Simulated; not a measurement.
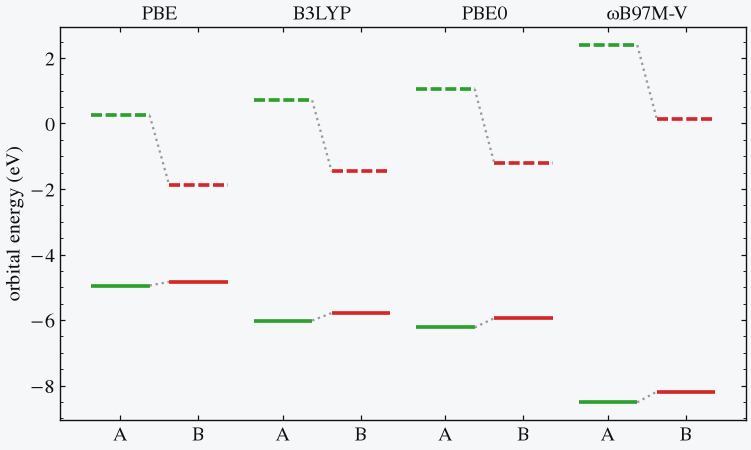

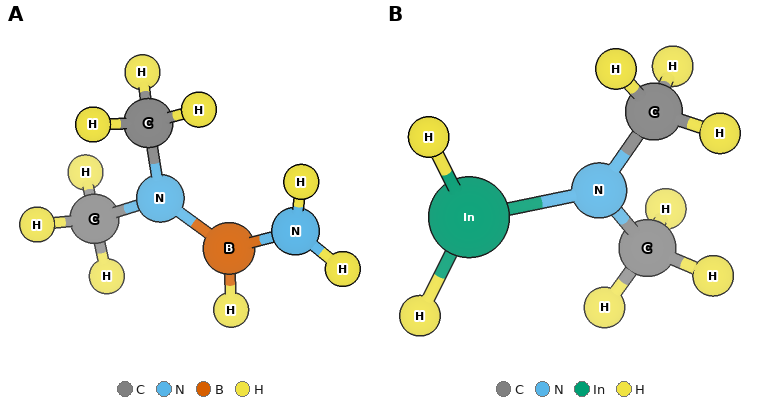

One change: A, C₂H₉BN₂ (SMILES CN(C)BN), becomes B, C₂H₈InN (SMILES C[N](C)[InH2]). BNH₃ (bound through B) on N is replaced by InH₂. HOMO (solid) and LUMO (dashed) computed in def2-TZVPP at PBE0-D4/def2-TZVP geometries, both minima by their frequencies, gas phase. Empty levels above zero depend strongly on the basis.

Question: What does the change do to HOMO and LUMO?

Answer: PBE: the HOMO rises by 0.11 eV, the LUMO falls by 2.12 eV, and the separation goes from 5.19 to 2.96 eV. B3LYP: the HOMO rises by 0.23 eV, the LUMO falls by 2.17 eV, and the separation goes from 6.72 to 4.32 eV. PBE0: the HOMO rises by 0.28 eV, the LUMO falls by 2.26 eV, and the separation goes from 7.28 to 4.74 eV. ωB97M-V: the HOMO rises by 0.33 eV, the LUMO falls by 2.24 eV, and the separation goes from 10.90 to 8.33 eV.

Question: Do the functionals agree on the effect?

Answer: They agree on the direction for both levels; the HOMO shift lies between 0.11 and 0.33 eV and the LUMO shift between −2.26 and −2.12 eV, while the separations themselves differ by up to 5.7 eV between functionals.

Known limits of this run: core potentials past krypton; spin-orbit coupling is left out, and with In it can shift these values; one conformer of each flexible molecule.
